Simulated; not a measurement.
**Molecular dynamics, with input and output: CH₄BrNSi (part 2 of 2)**

The same run, continued: CH₄BrNSi, SMILES C=N[SiH2]Br; RKS r2SCAN-d3bj/def2-SVP. The geometry comes from this level: PBE0-D4/def2-TZVP.

Geometry of the input (Å):
```
C  -0.1834  1.5243  0.0653
N  -0.4146  0.4265  0.6370
Si 0.2391  -1.0796  0.0767
Br -1.4456  -2.3557  -0.5804
H  0.4415  1.6364  -0.8350
H  -0.6149  2.4511  0.4596
H  1.1542  -0.9089  -1.0848
H  0.9158  -1.7510  1.2058
```

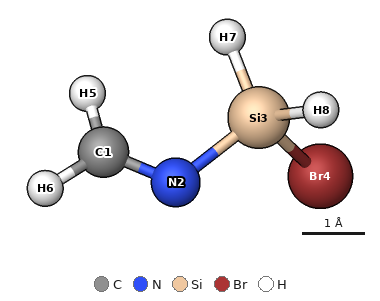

Figure 1. The geometry at step 14 of the log (ball-and-stick view, seen at a tilt; atoms are numbered from 1 in the order of the input).

Trajectory as extended XYZ, continued:
```
8
Properties=species:S:1:pos:R:3:forces:R:3 step=7 time_fs=7.0 energy=-80501.44658 temperature=272.2
C    -0.1622    1.5228    0.1023   -0.2502  -1.9649  -0.7143
N    -0.4565    0.3970    0.6579    0.3498   1.8053   0.0334
Si    0.2245   -1.0818    0.0915    1.0207  -0.2024  -0.7289
Br   -1.4373   -2.3445   -0.5949   -0.2993  -0.3196  -0.1431
H     0.4098    1.5676   -0.8840   -0.1606   0.2671   0.8227
H    -0.5801    2.4507    0.4874   -0.0667   0.5388   0.2218
H     1.1831   -0.8132   -1.0951   -0.4748  -0.2101   0.5573
H     0.9511   -1.7815    1.1903   -0.1190   0.0857  -0.0490
8
Properties=species:S:1:pos:R:3:forces:R:3 step=8 time_fs=8.0 energy=-80501.39970 temperature=224.7
C    -0.1606    1.5227    0.1078    0.2454  -3.2965  -1.2601
N    -0.4627    0.3949    0.6615    0.4069   1.8895   0.0590
Si    0.2249   -1.0813    0.0917    0.9051  -0.4241  -0.1164
Br   -1.4364   -2.3429   -0.5969   -0.3016  -0.3314  -0.1542
H     0.4026    1.5599   -0.8831   -0.1142   0.2640   0.8133
H    -0.5503    2.4266    0.4778   -0.6309   1.7622   0.7770
H     1.1670   -0.8088   -1.0671   -0.2011  -0.1504   0.2111
H     0.9612   -1.7989    1.2047   -0.3095   0.2867  -0.3297
8
Properties=species:S:1:pos:R:3:forces:R:3 step=9 time_fs=9.0 energy=-80501.35662 temperature=196.2
C    -0.1590    1.5199    0.1124    0.3568  -3.8021  -1.3688
N    -0.4684    0.3937    0.6655    0.4484   1.8181   0.1114
Si    0.2256   -1.0811    0.0919    0.6623  -0.6099   0.5122
Br   -1.4355   -2.3413   -0.5989   -0.3030  -0.3424  -0.1657
H     0.3929    1.5540   -0.8756    0.0202   0.2506   0.6237
H    -0.5260    2.4188    0.4782   -0.8710   2.3066   1.0388
H     1.1501   -0.8051   -1.0369    0.1408  -0.0651  -0.2193
H     0.9707   -1.8154    1.2147   -0.4544   0.4441  -0.5322
8
Properties=species:S:1:pos:R:3:forces:R:3 step=10 time_fs=10.0 energy=-80501.36916 temperature=209.5
C    -0.1571    1.5146    0.1157   -0.0149  -3.0816  -0.8871
N    -0.4735    0.3932    0.6705    0.4833   1.6642   0.1427
Si    0.2260   -1.0813    0.0925    0.3413  -0.7488   1.0972
Br   -1.4344   -2.3398   -0.6008   -0.3090  -0.3573  -0.1774
H     0.3852    1.5505   -0.8648    0.1789   0.2274   0.3428
H    -0.5089    2.4320    0.4926   -0.6422   1.7167   0.8104
H     1.1338   -0.8026   -1.0089    0.5078   0.0363  -0.6738
H     0.9771   -1.8271    1.2214   -0.5452   0.5432  -0.6548
8
Properties=species:S:1:pos:R:3:forces:R:3 step=11 time_fs=11.0 energy=-80501.38995 temperature=252.9
C    -0.1554    1.5068    0.1183   -0.5798  -1.4919  -0.1104
N    -0.4780    0.3944    0.6762    0.4938   1.3469   0.1901
Si    0.2263   -1.0817    0.0931   -0.0409  -0.8169   1.6092
Br   -1.4335   -2.3385   -0.6029   -0.3097  -0.3680  -0.1906
H     0.3802    1.5485   -0.8538    0.3225   0.2002   0.0569
H    -0.4982    2.4627    0.5164   -0.1740   0.4103   0.2539
H     1.1212   -0.7978   -0.9831    0.8624   0.1392  -1.1090
H     0.9769   -1.8330    1.2254   -0.5742   0.5802  -0.7001
8
Properties=species:S:1:pos:R:3:forces:R:3 step=12 time_fs=12.0 energy=-80501.36809 temperature=225.0
C    -0.1545    1.4981    0.1209   -0.9766   0.0778   0.5287
N    -0.4828    0.3971    0.6823    0.4941   0.9113   0.2529
Si    0.2265   -1.0820    0.0939   -0.3471  -0.7795   1.8678
Br   -1.4326   -2.3375   -0.6050   -0.3069  -0.3730  -0.2031
H     0.3770    1.5471   -0.8450    0.4176   0.1731  -0.1545
H    -0.4890    2.4980    0.5425    0.1999  -0.7798  -0.2756
H     1.1168   -0.7915   -0.9655    1.0665   0.2104  -1.3640
H     0.9731   -1.8351    1.2219   -0.5475   0.5597  -0.6522
8
Properties=species:S:1:pos:R:3:forces:R:3 step=13 time_fs=13.0 energy=-80501.34113 temperature=215.1
C    -0.1543    1.4900    0.1239   -1.1007   1.2448   0.8566
N    -0.4877    0.4007    0.6893    0.4985   0.4318   0.3033
Si    0.2262   -1.0829    0.0954   -0.4552  -0.5886   1.7207
Br   -1.4319   -2.3368   -0.6072   -0.3077  -0.3766  -0.2138
H     0.3779    1.5471   -0.8383    0.4388   0.1313  -0.2413
H    -0.4778    2.5266    0.5647    0.3838  -1.5288  -0.6227
H     1.1222   -0.7843   -0.9615    1.0033   0.2075  -1.2988
H     0.9657   -1.8345    1.2105   -0.4607   0.4787  -0.5041
8
Properties=species:S:1:pos:R:3:forces:R:3 step=14 time_fs=14.0 energy=-80501.34399 temperature=213.5
C    -0.1544    1.4831    0.1273   -0.9949   1.9823   0.9040
N    -0.4927    0.4044    0.6970    0.5030  -0.0060   0.3229
Si    0.2251   -1.0839    0.0975   -0.4011  -0.2581   1.2160
Br   -1.4313   -2.3361   -0.6093   -0.3170  -0.3836  -0.2258
H     0.3854    1.5478   -0.8325    0.3816   0.0711  -0.2030
H    -0.4629    2.5417    0.5800    0.4137  -1.8668  -0.7905
H     1.1353   -0.7753   -0.9696    0.7174   0.1336  -0.9677
H     0.9532   -1.8303    1.1939   -0.3027   0.3273  -0.2560
8
Properties=species:S:1:pos:R:3:forces:R:3 step=15 time_fs=15.0 energy=-80501.37862 temperature=257.3
C    -0.1550    1.4775    0.1311   -0.7041   2.3861   0.6999
N    -0.4976    0.4083    0.7045    0.4941  -0.4673   0.3517
Si    0.2236   -1.0844    0.0997   -0.2633   0.1628   0.4576
Br   -1.4311   -2.3353   -0.6115   -0.3268  -0.3892  -0.2343
H     0.3969    1.5484   -0.8276    0.2712  -0.0027  -0.0838
H    -0.4437    2.5377    0.5884    0.3246  -1.8209  -0.7991
H     1.1539   -0.7652   -0.9901    0.2901   0.0119  -0.4622
H     0.9381   -1.8235    1.1740   -0.0859   0.1192   0.0701
8
Properties=species:S:1:pos:R:3:forces:R:3 step=16 time_fs=16.0 energy=-80501.41208 temperature=306.5
C    -0.1569    1.4729    0.1357   -0.2412   2.4527   0.2565
N    -0.5024    0.4121    0.7121    0.4691  -0.9573   0.4036
Si    0.2221   -1.0844    0.1019   -0.1475   0.6138  -0.3762
Br   -1.4314   -2.3344   -0.6135   -0.3315  -0.3921  -0.2373
H     0.4095    1.5491   -0.8233    0.1248  -0.0924   0.0795
H    -0.4189    2.5156    0.5898    0.1185  -1.3868  -0.6325
H     1.1743   -0.7534   -1.0187   -0.1526  -0.1200   0.0755
H     0.9237   -1.8162    1.1537    0.1605  -0.1179   0.4310
8
Properties=species:S:1:pos:R:3:forces:R:3 step=17 time_fs=17.0 energy=-80501.40612 temperature=269.7
C    -0.1595    1.4703    0.1410    0.3034   2.0388  -0.3312
N    -0.5068    0.4149    0.7199    0.4518  -1.3350   0.4295
Si    0.2208   -1.0844    0.1039   -0.1216   1.0207  -1.0849
Br   -1.4319   -2.3335   -0.6155   -0.3352  -0.3940  -0.2398
H     0.4226    1.5479   -0.8191   -0.0396  -0.1692   0.2560
H    -0.3923    2.4834    0.5868   -0.1659  -0.5898  -0.3005
H     1.1918   -0.7414   -1.0460   -0.4912  -0.2253   0.5000
H     0.9108   -1.8116    1.1356    0.3984  -0.3462   0.7710
8
Properties=species:S:1:pos:R:3:forces:R:3 step=18 time_fs=18.0 energy=-80501.35503 temperature=226.4
C    -0.1623    1.4693    0.1457    0.7755   1.1414  -0.8936
N    -0.5106    0.4170    0.7281    0.4604  -1.5671   0.3996
Si    0.2198   -1.0842    0.1052   -0.1331   1.2972  -1.5512
Br   -1.4326   -2.3326   -0.6180   -0.3346  -0.3891  -0.2401
H     0.4328    1.5457   -0.8119   -0.1356  -0.2223   0.3172
H    -0.3710    2.4478    0.5804   -0.4837   0.5307   0.1800
H     1.2047   -0.7337   -1.0682   -0.7128  -0.2897   0.7893
H     0.9008   -1.8118    1.1232    0.5640  -0.5011   0.9989
8
Properties=species:S:1:pos:R:3:forces:R:3 step=19 time_fs=19.0 energy=-80501.27904 temperature=179.3
C    -0.1646    1.4684    0.1487    1.0868   0.0309  -1.2602
N    -0.5142    0.4182    0.7371    0.5018  -1.6546   0.2983
Si    0.2190   -1.0835    0.1057   -0.0912   1.3784  -1.7098
Br   -1.4333   -2.3320   -0.6208   -0.3302  -0.3800  -0.2377
H     0.4405    1.5433   -0.7994   -0.1332  -0.2652   0.2160
H    -0.3542    2.4168    0.5742   -0.7827   1.7238   0.7002
H     1.2124   -0.7302   -1.0849   -0.8439  -0.3190   0.9707
H     0.8978   -1.8177    1.1183    0.5926  -0.5143   1.0225
8
Properties=species:S:1:pos:R:3:forces:R:3 step=20 time_fs=20.0 energy=-80501.24571 temperature=169.0
C    -0.1655    1.4671    0.1504    1.1073  -0.6714  -1.1423
N    -0.5175    0.4181    0.7465    0.5633  -1.5786   0.1361
Si    0.2179   -1.0827    0.1053    0.0408   1.2480  -1.5228
Br   -1.4339   -2.3312   -0.6238   -0.3268  -0.3729  -0.2362
H     0.4467    1.5375   -0.7822   -0.0351  -0.2701  -0.0301
H    -0.3427    2.4015    0.5753   -0.9262   2.3277   0.9506
H     1.2133   -0.7287   -1.0914   -0.8844  -0.3195   1.0304
H     0.9034   -1.8291    1.1218    0.4611  -0.3632   0.8144
```

Results in brief:

| quantity | value |
| --- | --- |
| outcome | finished |
| mean temperature over the second half | 229 K |
| trajectory | 20 steps, 20 fs |
| ensemble | nvt_langevin |
| temperature in the input | 300 K |
| time step | 1 fs |
| potential energy (last step) | −80501.2457 eV |
| mean-field energy (last step) | −80501.1932 eV |
| dispersion energy (last step) | −0.0526 eV |
| SCF solution under orbital rotations (last step) | stable |
| largest force (length of the vector) (last step) | 2.679 eV/Å |
| dipole moment (last step) | 2.26 D |
| wall time | 30 s (CPU time 1.8 min) |
| peak memory | 0.4 GiB |

Remarks:

The program warns: the dispersion correction has no parameters fitted for this combination and takes those fitted for r2SCAN with other terms. So short a trajectory is not equilibrated. The logged temperature at the start can lie below the typed one, since it is counted over all degrees of freedom.

Hardware used: 4 threads of Arm Neoverse V2. The host was shared, and the program was a development build.
